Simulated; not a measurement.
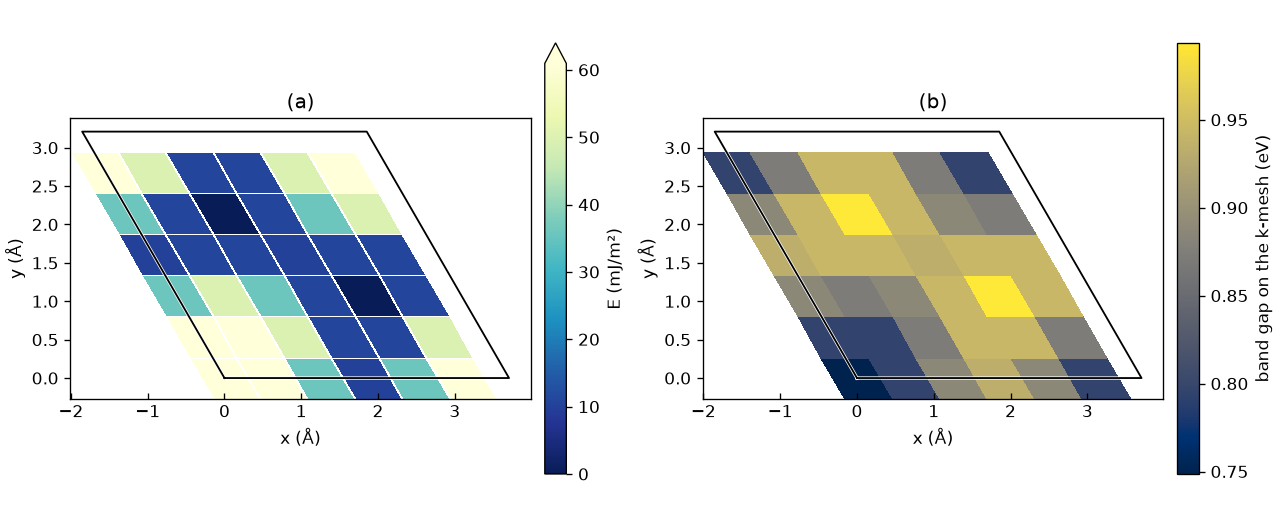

A bilayer of two PtSe₂ sheets of the 1T type, the upper one turned by 180 degrees about the normal (6 atoms in the cell). The upper layer of a bilayer is slid over the lower one; relaxed at each slide: nothing; the origin of the map has Se6 above Se2; the distance between the facing planes is held at 3.41 Å. Places are given modulo a cell vector. The map is drawn in real space over the plane of the slide. The grid has 6 × 6 points; 7 points were computed and 29 follow by symmetry. All energies are given in mJ/m² relative to the lowest grid point. At a held distance the lowest stacking need not be the one that binds best once the distance relaxes. Theory: DFT PBE+D3(BJ), scalar-relativistic, plane waves, PAW. Settings: cutoff 420 eV, k-mesh 9×9×1, gaussian smearing 0.05 eV, no spin polarisation.

Panel (a) is the energy; panel (b) is the computed band gap on the k-mesh, in eV.

The picture shows one coloured cell a grid point, the outline of one cell of the plane, one colour for all values above the top of the scale.

**How does the band gap on the k-mesh vary over the map, and what is it at the lowest grid point?**

It runs from 0.75 eV at (0/6, 0/6) of the cell vectors to 0.99 eV at (2/6, 4/6) of the cell vectors. At the lowest grid point, (2/6, 4/6) of the cell vectors, it is 0.99 eV.

Cost: the run behind this (6 atoms in its input) took 2.7 min on one thread of Intel Xeon 6975P-C (Granite Rapids). The command was `dft run input.yaml --threads 1 --pin off --max-ram 3072MiB --backend cpu --events-out ev --progress --plain --runs-dir out`. The host was shared, so the time is rough. The program was a development build.
